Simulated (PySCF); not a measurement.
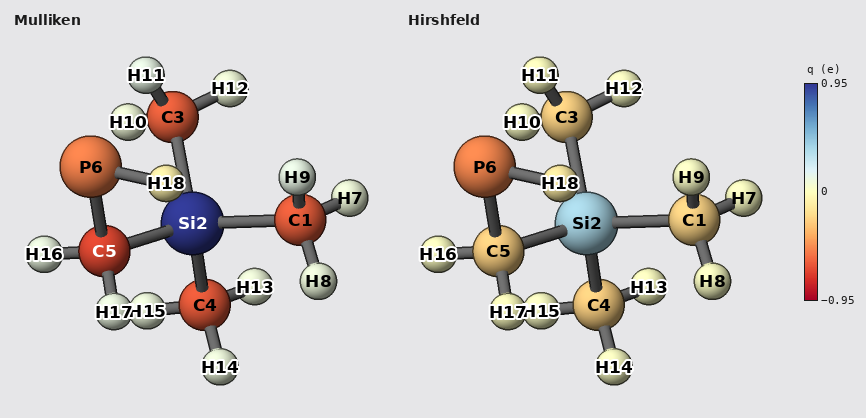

Atomic charges of one calculation by 2 schemes, on one colour scale. The species has charge −1 and is a spin singlet. The computed structure is the end point of a GFN2-xTB optimisation. No frequency run is at hand to confirm it as a minimum. Level of theory: PBE0/pcSseg-1 (PySCF 2.14.0).

> Which scheme gives the most polar picture (largest mean size of the charges)?

The Mulliken charges are the largest in size here.

> On which atom do the schemes disagree most?

On Si2 (from 0.38 to 0.93 e).

List the charges (e), one line for each set of equivalent atoms.

```
atom  Mulliken  Hirshfeld
  C1     −0.61      −0.23
 Si2      0.93       0.38
  C3     −0.60      −0.24
  C4     −0.62      −0.24
  C5     −0.68      −0.24
  P6     −0.50      −0.49
  H7      0.09       0.02
  H8      0.10       0.02
  H9      0.13       0.02
 H10      0.09       0.02
 H11      0.13       0.01
 H12      0.09       0.02
 H13      0.09       0.01
 H14      0.10       0.02
 H15      0.10       0.02
 H16      0.11       0.01
 H17      0.11       0.00
 H18     −0.08      −0.11
```

The geometry is semi-empirical. Around P, Si such bond lengths and angles can be off by a tenth of an ångström or more and by several degrees, and values that hang on the shape move with them.

Run time: the PBE0/pcSseg-1 NMR shielding run behind this (18 atoms in its input) took 26 s of wall time on one thread of Arm Neoverse V1, with a peak memory of 0.81 GiB. The host was shared with other jobs.
